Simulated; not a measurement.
# Molecular dynamics, with input and output: GaH$_{3}$O (part 1 of 3)

System: GaH$_{3}$O.
Method: RKS B3LYP-D4/def2-SVP.

It belongs to a series of runs on one base structure; here: dynamics from the highest image of the converged band. Figures and captions count atoms from 1; the log counts them from 0 in places.

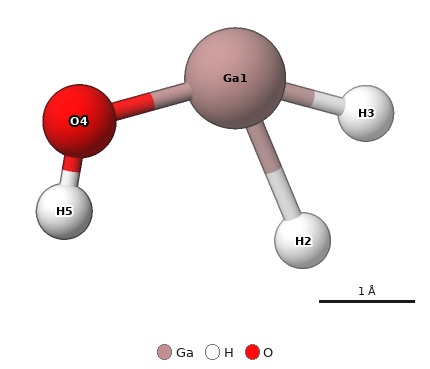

*The structure as given in the input (ball-and-stick view, seen at a tilt; atoms are numbered from 1 in the order of the input). Sticks mark near contacts.*

Bond lengths as drawn: Ga–H 1.53 to 1.93 Å, Ga–O 1.78 Å and H–O 0.97 Å.

## Input
```yaml
crystal:
  periodic: [false, false, false]
  atoms:
    - { symbol: Ga, position_ang: [0.314808, 0.289509, -0.506864] }
    - { symbol: H, position_ang: [0.58814, -0.539383, 1.214512] }
    - { symbol: H, position_ang: [1.549224, 0.267032, 0.401336] }
    - { symbol: O, position_ang: [-1.370757, -0.166507, -0.853088] }
    - { symbol: H, position_ang: [-1.753115, -0.697349, -0.140894] }
basis:
  gaussian: { orbitals: def2-SVP }
hamiltonian:
  xc: b3lyp
  dispersion: d4
md:
  timestep: 0.5
  n_steps: 200
  ensemble: nve
  temperature: 300.0
  initial_velocities: maxwell_boltzmann
  seed: 2384
```

Launched with:
```bash
dft run input.yaml --threads 1 --pin off --max-ram 2048MiB --backend cpu --events-out ev --progress --plain --runs-dir out
```

## Log
```
Engine: dft, x86_64-unknown-linux-gnu
Functional definition: B3LYP
  parameter a0 = 0.2
  parameter ax = 0.72
  parameter ac = 0.81
  exchange = (1 - a0 - ax)*slater_x + ax*b88_x + a0*exact_x
  correlation = (1 - ac)*vwn_rpa_c + ac*lyp_c
642 factors; integrals over basis functions are off by at most 3.3e-4 eV
mean field evaluation 1: about -54458.1601 eV, gradient 5.7e1 eV
mean field evaluation 2: about -54413.1439 eV, gradient 1.5e2 eV
mean field evaluation 4: about -54463.3940 eV, gradient 1.6e1 eV
mean field evaluation 8: about -54464.2166 eV, gradient 3.5e-1 eV
mean field evaluation 16: about -54464.2169 eV, gradient 2.6e-5 eV
mean field -54464.21690686 eV, -2001.5230541549 hartree, gradient 2.6e-5 eV, S^2 0.000000; 0 other end points of the search recorded, 0 dependent functions left out
the calculation of the forces begins
reference -54464.21710542 eV, -2001.5230614520 hartree; 21, 21 occupied and 40, 40 virtual orbitals, 642 factors
md step     0: t =     0.00 fs  T =   300.0 K  F+E_penalty+E_count = -54464.31670909 eV  E_kin = 0.116334 eV  conserved = -54464.20037509 eV  (26 SCF iters)
these checks for a lower state are left out or cut short: starts, cluster_reference, orbital_swaps, neighbouring_geometries, increment
642 factors; integrals over basis functions are off by at most 3.2e-4 eV
mean field -54464.20982504 eV, -2001.5227939028 hartree, gradient 3.5e-5 eV, S^2 0.000000; 0 other end points of the search recorded, 0 dependent functions left out
the calculation of the forces begins
reference -54464.21002315 eV, -2001.5228011831 hartree; 21, 21 occupied and 40, 40 virtual orbitals, 642 factors
md step     1: t =     0.50 fs  T =   282.1 K  F+E_penalty+E_count = -54464.30960616 eV  E_kin = 0.109391 eV  conserved = -54464.20021508 eV  (28 SCF iters, 3 dispersion substeps)
[... from here on the SCF iterations and repeated set-up lines of each step are left out, up to the last step ...]
md step     2: t =     1.00 fs  T =   237.3 K  F+E_penalty+E_count = -54464.29162282 eV  E_kin = 0.092032 eV  conserved = -54464.19959068 eV  (27 SCF iters, 3 dispersion substeps)
md step     3: t =     1.50 fs  T =   190.1 K  F+E_penalty+E_count = -54464.27255365 eV  E_kin = 0.073713 eV  conserved = -54464.19884074 eV  (28 SCF iters, 3 dispersion substeps)
md step     4: t =     2.00 fs  T =   168.3 K  F+E_penalty+E_count = -54464.26377876 eV  E_kin = 0.065271 eV  conserved = -54464.19850774 eV  (27 SCF iters, 3 dispersion substeps)
md step     5: t =     2.50 fs  T =   184.3 K  F+E_penalty+E_count = -54464.27030017 eV  E_kin = 0.071450 eV  conserved = -54464.19885021 eV  (26 SCF iters, 3 dispersion substeps)
md step     6: t =     3.00 fs  T =   225.5 K  F+E_penalty+E_count = -54464.28702278 eV  E_kin = 0.087450 eV  conserved = -54464.19957278 eV  (26 SCF iters, 3 dispersion substeps)
md step     7: t =     3.50 fs  T =   265.2 K  F+E_penalty+E_count = -54464.30298775 eV  E_kin = 0.102848 eV  conserved = -54464.20013941 eV  (24 SCF iters, 3 dispersion substeps)
md step     8: t =     4.00 fs  T =   281.1 K  F+E_penalty+E_count = -54464.30925940 eV  E_kin = 0.109014 eV  conserved = -54464.20024588 eV  (24 SCF iters, 3 dispersion substeps)
md step     9: t =     4.50 fs  T =   267.6 K  F+E_penalty+E_count = -54464.30372055 eV  E_kin = 0.103779 eV  conserved = -54464.19994136 eV  (24 SCF iters, 3 dispersion substeps)
md step    10: t =     5.00 fs  T =   235.2 K  F+E_penalty+E_count = -54464.29067016 eV  E_kin = 0.091218 eV  conserved = -54464.19945203 eV  (26 SCF iters, 3 dispersion substeps)
md step    11: t =     5.50 fs  T =   202.5 K  F+E_penalty+E_count = -54464.27752648 eV  E_kin = 0.078531 eV  conserved = -54464.19899568 eV  (26 SCF iters, 3 dispersion substeps)
md step    12: t =     6.00 fs  T =   187.5 K  F+E_penalty+E_count = -54464.27141415 eV  E_kin = 0.072706 eV  conserved = -54464.19870812 eV  (26 SCF iters, 3 dispersion substeps)
md step    13: t =     6.50 fs  T =   201.8 K  F+E_penalty+E_count = -54464.27689958 eV  E_kin = 0.078250 eV  conserved = -54464.19864955 eV  (26 SCF iters, 3 dispersion substeps)
md step    14: t =     7.00 fs  T =   247.8 K  F+E_penalty+E_count = -54464.29493336 eV  E_kin = 0.096108 eV  conserved = -54464.19882570 eV  (26 SCF iters, 3 dispersion substeps)
md step    15: t =     7.50 fs  T =   318.6 K  F+E_penalty+E_count = -54464.32274184 eV  E_kin = 0.123548 eV  conserved = -54464.19919358 eV  (27 SCF iters, 3 dispersion substeps)
md step    16: t =     8.00 fs  T =   399.6 K  F+E_penalty+E_count = -54464.35460009 eV  E_kin = 0.154957 eV  conserved = -54464.19964346 eV  (27 SCF iters, 3 dispersion substeps)
md step    17: t =     8.50 fs  T =   473.8 K  F+E_penalty+E_count = -54464.38369974 eV  E_kin = 0.183716 eV  conserved = -54464.19998355 eV  (26 SCF iters, 3 dispersion substeps)
md step    18: t =     9.00 fs  T =   529.3 K  F+E_penalty+E_count = -54464.40524056 eV  E_kin = 0.205265 eV  conserved = -54464.19997536 eV  (27 SCF iters, 3 dispersion substeps)
md step    19: t =     9.50 fs  T =   568.8 K  F+E_penalty+E_count = -54464.42002918 eV  E_kin = 0.220550 eV  conserved = -54464.19947910 eV  (27 SCF iters, 3 dispersion substeps)
md step    20: t =    10.00 fs  T =   612.8 K  F+E_penalty+E_count = -54464.43631084 eV  E_kin = 0.237650 eV  conserved = -54464.19866051 eV  (26 SCF iters, 3 dispersion substeps)
md step    21: t =    10.50 fs  T =   693.5 K  F+E_penalty+E_count = -54464.46694900 eV  E_kin = 0.268935 eV  conserved = -54464.19801421 eV  (26 SCF iters, 3 dispersion substeps)
md step    22: t =    11.00 fs  T =   835.5 K  F+E_penalty+E_count = -54464.52198706 eV  E_kin = 0.323989 eV  conserved = -54464.19799841 eV  (26 SCF iters, 3 dispersion substeps)
md step    23: t =    11.50 fs  T =  1040.3 K  F+E_penalty+E_count = -54464.60199642 eV  E_kin = 0.403411 eV  conserved = -54464.19858543 eV  (26 SCF iters, 3 dispersion substeps)
md step    24: t =    12.00 fs  T =  1287.2 K  F+E_penalty+E_count = -54464.69845527 eV  E_kin = 0.499150 eV  conserved = -54464.19930529 eV  (26 SCF iters, 3 dispersion substeps)
md step    25: t =    12.50 fs  T =  1549.5 K  F+E_penalty+E_count = -54464.80059150 eV  E_kin = 0.600875 eV  conserved = -54464.19971650 eV  (26 SCF iters, 3 dispersion substeps)
md step    26: t =    13.00 fs  T =  1811.3 K  F+E_penalty+E_count = -54464.90209343 eV  E_kin = 0.702375 eV  conserved = -54464.19971874 eV  (29 SCF iters, 3 dispersion substeps)
md step    27: t =    13.50 fs  T =  2072.0 K  F+E_penalty+E_count = -54465.00296785 eV  E_kin = 0.803483 eV  conserved = -54464.19948442 eV  (28 SCF iters, 3 dispersion substeps)
md step    28: t =    14.00 fs  T =  2341.4 K  F+E_penalty+E_count = -54465.10719251 eV  E_kin = 0.907946 eV  conserved = -54464.19924684 eV  (25 SCF iters, 3 dispersion substeps)
md step    29: t =    14.50 fs  T =  2630.3 K  F+E_penalty+E_count = -54465.21916270 eV  E_kin = 1.019993 eV  conserved = -54464.19916953 eV  (25 SCF iters, 3 dispersion substeps)
md step    30: t =    15.00 fs  T =  2944.1 K  F+E_penalty+E_count = -54465.34099238 eV  E_kin = 1.141667 eV  conserved = -54464.19932538 eV  (25 SCF iters, 3 dispersion substeps)
md step    31: t =    15.50 fs  T =  3278.8 K  F+E_penalty+E_count = -54465.47117631 eV  E_kin = 1.271454 eV  conserved = -54464.19972266 eV  (25 SCF iters, 3 dispersion substeps)
md step    32: t =    16.00 fs  T =  3620.7 K  F+E_penalty+E_count = -54465.60435194 eV  E_kin = 1.404028 eV  conserved = -54464.20032427 eV  (25 SCF iters, 3 dispersion substeps)
md step    33: t =    16.50 fs  T =  3947.8 K  F+E_penalty+E_count = -54465.73190427 eV  E_kin = 1.530861 eV  conserved = -54464.20104360 eV  (24 SCF iters, 3 dispersion substeps)
md step    34: t =    17.00 fs  T =  4233.7 K  F+E_penalty+E_count = -54465.84346020 eV  E_kin = 1.641740 eV  conserved = -54464.20172012 eV  (24 SCF iters, 3 dispersion substeps)
md step    35: t =    17.50 fs  T =  4454.6 K  F+E_penalty+E_count = -54465.92952265 eV  E_kin = 1.727401 eV  conserved = -54464.20212118 eV  (24 SCF iters, 3 dispersion substeps)
md step    36: t =    18.00 fs  T =  4598.2 K  F+E_penalty+E_count = -54465.98511654 eV  E_kin = 1.783100 eV  conserved = -54464.20201704 eV  (24 SCF iters, 3 dispersion substeps)
md step    37: t =    18.50 fs  T =  4672.1 K  F+E_penalty+E_count = -54466.01311606 eV  E_kin = 1.811744 eV  conserved = -54464.20137214 eV  (24 SCF iters, 3 dispersion substeps)
md step    38: t =    19.00 fs  T =  4703.5 K  F+E_penalty+E_count = -54466.02443274 eV  E_kin = 1.823924 eV  conserved = -54464.20050910 eV  (24 SCF iters, 3 dispersion substeps)
md step    39: t =    19.50 fs  T =  4726.7 K  F+E_penalty+E_count = -54466.03289839 eV  E_kin = 1.832921 eV  conserved = -54464.19997789 eV  (24 SCF iters, 3 dispersion substeps)
md step    40: t =    20.00 fs  T =  4763.1 K  F+E_penalty+E_count = -54466.04712817 eV  E_kin = 1.847046 eV  conserved = -54464.20008176 eV  (24 SCF iters, 5 dispersion substeps)
md step    41: t =    20.50 fs  T =  4810.8 K  F+E_penalty+E_count = -54466.06610732 eV  E_kin = 1.865520 eV  conserved = -54464.20058712 eV  (26 SCF iters, 5 dispersion substeps)
md step    42: t =    21.00 fs  T =  4852.0 K  F+E_penalty+E_count = -54466.08251935 eV  E_kin = 1.881522 eV  conserved = -54464.20099709 eV  (24 SCF iters, 5 dispersion substeps)
md step    43: t =    21.50 fs  T =  4871.4 K  F+E_penalty+E_count = -54466.09004619 eV  E_kin = 1.889028 eV  conserved = -54464.20101782 eV  (24 SCF iters, 5 dispersion substeps)
md step    44: t =    22.00 fs  T =  4867.0 K  F+E_penalty+E_count = -54466.08801409 eV  E_kin = 1.887321 eV  conserved = -54464.20069293 eV  (24 SCF iters, 5 dispersion substeps)
md step    45: t =    22.50 fs  T =  4850.3 K  F+E_penalty+E_count = -54466.08109364 eV  E_kin = 1.880858 eV  conserved = -54464.20023565 eV  (24 SCF iters, 5 dispersion substeps)
md step    46: t =    23.00 fs  T =  4838.7 K  F+E_penalty+E_count = -54466.07620635 eV  E_kin = 1.876359 eV  conserved = -54464.19984713 eV  (24 SCF iters, 5 dispersion substeps)
md step    47: t =    23.50 fs  T =  4847.4 K  F+E_penalty+E_count = -54466.07938324 eV  E_kin = 1.879740 eV  conserved = -54464.19964373 eV  (24 SCF iters, 5 dispersion substeps)
md step    48: t =    24.00 fs  T =  4884.6 K  F+E_penalty+E_count = -54466.09382146 eV  E_kin = 1.894157 eV  conserved = -54464.19966480 eV  (24 SCF iters, 5 dispersion substeps)
md step    49: t =    24.50 fs  T =  4949.3 K  F+E_penalty+E_count = -54466.11914102 eV  E_kin = 1.919240 eV  conserved = -54464.19990059 eV  (24 SCF iters, 5 dispersion substeps)
md step    50: t =    25.00 fs  T =  5031.7 K  F+E_penalty+E_count = -54466.15151087 eV  E_kin = 1.951209 eV  conserved = -54464.20030212 eV  (24 SCF iters, 5 dispersion substeps)
md step    51: t =    25.50 fs  T =  5115.6 K  F+E_penalty+E_count = -54466.18450947 eV  E_kin = 1.983744 eV  conserved = -54464.20076579 eV  (24 SCF iters, 5 dispersion substeps)
md step    52: t =    26.00 fs  T =  5182.7 K  F+E_penalty+E_count = -54466.21088343 eV  E_kin = 2.009763 eV  conserved = -54464.20111997 eV  (24 SCF iters, 5 dispersion substeps)
md step    53: t =    26.50 fs  T =  5219.9 K  F+E_penalty+E_count = -54466.22532657 eV  E_kin = 2.024178 eV  conserved = -54464.20114860 eV  (24 SCF iters, 5 dispersion substeps)
md step    54: t =    27.00 fs  T =  5227.1 K  F+E_penalty+E_count = -54466.22770020 eV  E_kin = 2.026972 eV  conserved = -54464.20072844 eV  (24 SCF iters, 5 dispersion substeps)
md step    55: t =    27.50 fs  T =  5221.1 K  F+E_penalty+E_count = -54466.22465409 eV  E_kin = 2.024643 eV  conserved = -54464.20001152 eV  (24 SCF iters, 5 dispersion substeps)
md step    56: t =    28.00 fs  T =  5228.8 K  F+E_penalty+E_count = -54466.22706151 eV  E_kin = 2.027608 eV  conserved = -54464.19945307 eV  (24 SCF iters, 5 dispersion substeps)
md step    57: t =    28.50 fs  T =  5270.3 K  F+E_penalty+E_count = -54466.24321545 eV  E_kin = 2.043729 eV  conserved = -54464.19948618 eV  (24 SCF iters, 5 dispersion substeps)
md step    58: t =    29.00 fs  T =  5344.5 K  F+E_penalty+E_count = -54466.27260592 eV  E_kin = 2.072505 eV  conserved = -54464.20010059 eV  (24 SCF iters, 5 dispersion substeps)
md step    59: t =    29.50 fs  T =  5429.0 K  F+E_penalty+E_count = -54466.30610717 eV  E_kin = 2.105255 eV  conserved = -54464.20085229 eV  (24 SCF iters, 5 dispersion substeps)
md step    60: t =    30.00 fs  T =  5495.6 K  F+E_penalty+E_count = -54466.33239749 eV  E_kin = 2.131103 eV  conserved = -54464.20129463 eV  (24 SCF iters, 5 dispersion substeps)
md step    61: t =    30.50 fs  T =  5527.2 K  F+E_penalty+E_count = -54466.34461653 eV  E_kin = 2.143320 eV  conserved = -54464.20129635 eV  (24 SCF iters, 5 dispersion substeps)
md step    62: t =    31.00 fs  T =  5522.7 K  F+E_penalty+E_count = -54466.34257475 eV  E_kin = 2.141575 eV  conserved = -54464.20100013 eV  (24 SCF iters, 5 dispersion substeps)
md step    63: t =    31.50 fs  T =  5493.3 K  F+E_penalty+E_count = -54466.33080319 eV  E_kin = 2.130176 eV  conserved = -54464.20062745 eV  (25 SCF iters, 5 dispersion substeps)
md step    64: t =    32.00 fs  T =  5453.7 K  F+E_penalty+E_count = -54466.31517765 eV  E_kin = 2.114826 eV  conserved = -54464.20035171 eV  (24 SCF iters, 5 dispersion substeps)
md step    65: t =    32.50 fs  T =  5415.1 K  F+E_penalty+E_count = -54466.30013554 eV  E_kin = 2.099873 eV  conserved = -54464.20026279 eV  (23 SCF iters, 5 dispersion substeps)
md step    66: t =    33.00 fs  T =  5381.2 K  F+E_penalty+E_count = -54466.28712671 eV  E_kin = 2.086740 eV  conserved = -54464.20038649 eV  (22 SCF iters, 5 dispersion substeps)
md step    67: t =    33.50 fs  T =  5346.9 K  F+E_penalty+E_count = -54466.27412584 eV  E_kin = 2.073427 eV  conserved = -54464.20069926 eV  (23 SCF iters, 5 dispersion substeps)
md step    68: t =    34.00 fs  T =  5299.0 K  F+E_penalty+E_count = -54466.25597565 eV  E_kin = 2.054843 eV  conserved = -54464.20113310 eV  (23 SCF iters, 5 dispersion substeps)
md step    69: t =    34.50 fs  T =  5219.3 K  F+E_penalty+E_count = -54466.22550440 eV  E_kin = 2.023941 eV  conserved = -54464.20156325 eV  (23 SCF iters, 5 dispersion substeps)
md step    70: t =    35.00 fs  T =  5089.9 K  F+E_penalty+E_count = -54466.17555578 eV  E_kin = 1.973752 eV  conserved = -54464.20180410 eV  (23 SCF iters, 5 dispersion substeps)
md step    71: t =    35.50 fs  T =  4900.2 K  F+E_penalty+E_count = -54466.10187955 eV  E_kin = 1.900214 eV  conserved = -54464.20166548 eV  (23 SCF iters, 5 dispersion substeps)
md step    72: t =    36.00 fs  T =  4654.5 K  F+E_penalty+E_count = -54466.00600395 eV  E_kin = 1.804933 eV  conserved = -54464.20107059 eV  (23 SCF iters, 5 dispersion substeps)
md step    73: t =    36.50 fs  T =  4373.7 K  F+E_penalty+E_count = -54465.89625088 eV  E_kin = 1.696049 eV  conserved = -54464.20020213 eV  (23 SCF iters, 5 dispersion substeps)
md step    74: t =    37.00 fs  T =  4088.7 K  F+E_penalty+E_count = -54465.78499604 eV  E_kin = 1.585532 eV  conserved = -54464.19946444 eV  (23 SCF iters, 5 dispersion substeps)
md step    75: t =    37.50 fs  T =  3826.1 K  F+E_penalty+E_count = -54465.68286597 eV  E_kin = 1.483679 eV  conserved = -54464.19918678 eV  (23 SCF iters, 5 dispersion substeps)
md step    76: t =    38.00 fs  T =  3596.7 K  F+E_penalty+E_count = -54465.59406935 eV  E_kin = 1.394731 eV  conserved = -54464.19933856 eV  (23 SCF iters, 5 dispersion substeps)
md step    77: t =    38.50 fs  T =  3396.7 K  F+E_penalty+E_count = -54465.51677194 eV  E_kin = 1.317176 eV  conserved = -54464.19959577 eV  (23 SCF iters, 5 dispersion substeps)
md step    78: t =    39.00 fs  T =  3218.2 K  F+E_penalty+E_count = -54465.44761051 eV  E_kin = 1.247941 eV  conserved = -54464.19966950 eV  (23 SCF iters, 5 dispersion substeps)
md step    79: t =    39.50 fs  T =  3059.3 K  F+E_penalty+E_count = -54465.38585646 eV  E_kin = 1.186351 eV  conserved = -54464.19950508 eV  (23 SCF iters, 5 dispersion substeps)
md step    80: t =    40.00 fs  T =  2927.2 K  F+E_penalty+E_count = -54465.33431852 eV  E_kin = 1.135093 eV  conserved = -54464.19922577 eV  (24 SCF iters, 5 dispersion substeps)
md step    81: t =    40.50 fs  T =  2833.1 K  F+E_penalty+E_count = -54465.29760293 eV  E_kin = 1.098618 eV  conserved = -54464.19898496 eV  (24 SCF iters, 5 dispersion substeps)
md step    82: t =    41.00 fs  T =  2787.4 K  F+E_penalty+E_count = -54465.27979131 eV  E_kin = 1.080911 eV  conserved = -54464.19888046 eV  (24 SCF iters, 5 dispersion substeps)
md step    83: t =    41.50 fs  T =  2795.2 K  F+E_penalty+E_count = -54465.28285658 eV  E_kin = 1.083910 eV  conserved = -54464.19894653 eV  (24 SCF iters, 5 dispersion substeps)
md step    84: t =    42.00 fs  T =  2854.3 K  F+E_penalty+E_count = -54465.30601440 eV  E_kin = 1.106830 eV  conserved = -54464.19918393 eV  (24 SCF iters, 5 dispersion substeps)
md step    85: t =    42.50 fs  T =  2955.4 K  F+E_penalty+E_count = -54465.34564140 eV  E_kin = 1.146058 eV  conserved = -54464.19958307 eV  (25 SCF iters, 5 dispersion substeps)
md step    86: t =    43.00 fs  T =  3082.4 K  F+E_penalty+E_count = -54465.39541604 eV  E_kin = 1.195286 eV  conserved = -54464.20013025 eV  (23 SCF iters, 5 dispersion substeps)
md step    87: t =    43.50 fs  T =  3212.8 K  F+E_penalty+E_count = -54465.44662784 eV  E_kin = 1.245845 eV  conserved = -54464.20078255 eV  (24 SCF iters, 5 dispersion substeps)
md step    88: t =    44.00 fs  T =  3320.5 K  F+E_penalty+E_count = -54465.48903285 eV  E_kin = 1.287614 eV  conserved = -54464.20141853 eV  (24 SCF iters, 5 dispersion substeps)
md step    89: t =    44.50 fs  T =  3381.1 K  F+E_penalty+E_count = -54465.51292150 eV  E_kin = 1.311114 eV  conserved = -54464.20180756 eV  (24 SCF iters, 5 dispersion substeps)
md step    90: t =    45.00 fs  T =  3380.9 K  F+E_penalty+E_count = -54465.51271007 eV  E_kin = 1.311030 eV  conserved = -54464.20167988 eV  (25 SCF iters, 5 dispersion substeps)
md step    91: t =    45.50 fs  T =  3326.5 K  F+E_penalty+E_count = -54465.49089432 eV  E_kin = 1.289954 eV  conserved = -54464.20094080 eV  (25 SCF iters, 5 dispersion substeps)
md step    92: t =    46.00 fs  T =  3247.0 K  F+E_penalty+E_count = -54465.45904154 eV  E_kin = 1.259105 eV  conserved = -54464.19993693 eV  (25 SCF iters, 5 dispersion substeps)
md step    93: t =    46.50 fs  T =  3179.6 K  F+E_penalty+E_count = -54465.43232336 eV  E_kin = 1.232975 eV  conserved = -54464.19934836 eV  (25 SCF iters, 5 dispersion substeps)
md step    94: t =    47.00 fs  T =  3145.8 K  F+E_penalty+E_count = -54465.41949559 eV  E_kin = 1.219896 eV  conserved = -54464.19959934 eV  (25 SCF iters, 5 dispersion substeps)
md step    95: t =    47.50 fs  T =  3136.9 K  F+E_penalty+E_count = -54465.41684307 eV  E_kin = 1.216444 eV  conserved = -54464.20039926 eV  (26 SCF iters, 5 dispersion substeps)
md step    96: t =    48.00 fs  T =  3123.6 K  F+E_penalty+E_count = -54465.41231611 eV  E_kin = 1.211255 eV  conserved = -54464.20106137 eV  (26 SCF iters, 5 dispersion substeps)
md step    97: t =    48.50 fs  T =  3079.7 K  F+E_penalty+E_count = -54465.39542157 eV  E_kin = 1.194242 eV  conserved = -54464.20117942 eV  (26 SCF iters, 3 dispersion substeps)
md step    98: t =    49.00 fs  T =  2998.8 K  F+E_penalty+E_count = -54465.36366781 eV  E_kin = 1.162873 eV  conserved = -54464.20079476 eV  (26 SCF iters, 3 dispersion substeps)
md step    99: t =    49.50 fs  T =  2893.9 K  F+E_penalty+E_count = -54465.32237241 eV  E_kin = 1.122186 eV  conserved = -54464.20018645 eV  (26 SCF iters, 3 dispersion substeps)
md step   100: t =    50.00 fs  T =  2787.7 K  F+E_penalty+E_count = -54465.28063579 eV  E_kin = 1.081012 eV  conserved = -54464.19962369 eV  (26 SCF iters, 3 dispersion substeps)
md step   101: t =    50.50 fs  T =  2702.2 K  F+E_penalty+E_count = -54465.24714083 eV  E_kin = 1.047870 eV  conserved = -54464.19927089 eV  (25 SCF iters, 3 dispersion substeps)
md step   102: t =    51.00 fs  T =  2651.5 K  F+E_penalty+E_count = -54465.22740700 eV  E_kin = 1.028204 eV  conserved = -54464.19920298 eV  (25 SCF iters, 3 dispersion substeps)
```

Run time: the B3LYP-D4/def2-SVP dynamics run behind this (5 atoms in its input) took 2.6 min of wall time on one thread of Intel Xeon 6975P-C (Granite Rapids), with a peak memory of 0.13 GiB. The host was shared, and the program was a development build.
